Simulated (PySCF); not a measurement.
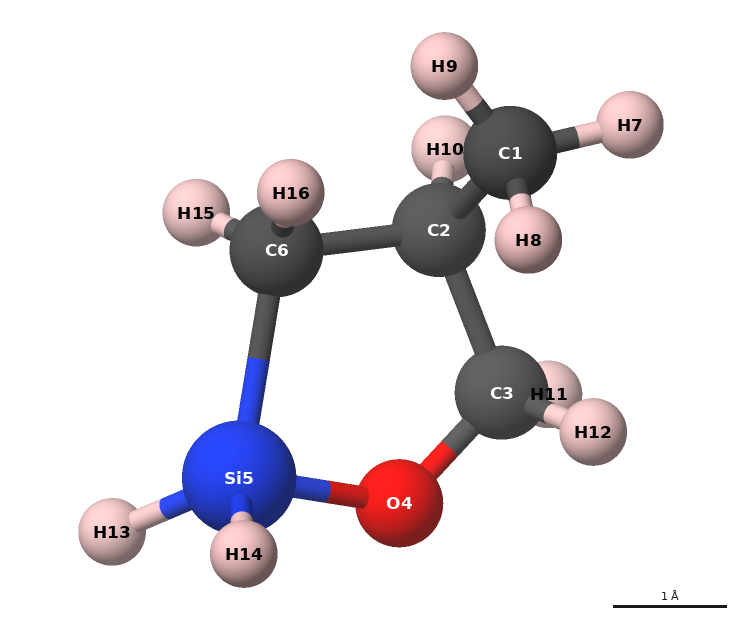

The view is orthographic, and the bar gives the scale. Geometry: a frame of a GFN2-xTB molecular-dynamics simulation, not a minimum.

Write Cartesian coordinates in Å in the frame of the picture: x to the right, y up, z towards the viewer, origin at the mean of the atomic positions.

```xyz
16
C4H10OSi
C    0.98   1.37   0.66
C    0.35   0.68  -0.50
C    0.90  -0.77  -0.81
O   -0.01  -1.75  -0.68
Si  -1.43  -1.52   0.19
C   -1.10   0.50   0.14
H    2.05   1.62   0.46
H    1.14   0.59   1.38
H    0.40   2.14   0.94
H    0.40   1.40  -1.39
H    1.32  -0.78  -1.77
H    1.72  -1.12   0.01
H   -2.56  -2.00  -0.63
H   -1.39  -2.20   1.47
H   -1.81   0.83  -0.49
H   -0.97   1.01   1.03
```

The PBE0/pcSseg-1 NMR shielding run behind this (16 atoms in its input) needed 45 s of wall time on one thread (processor not recorded).
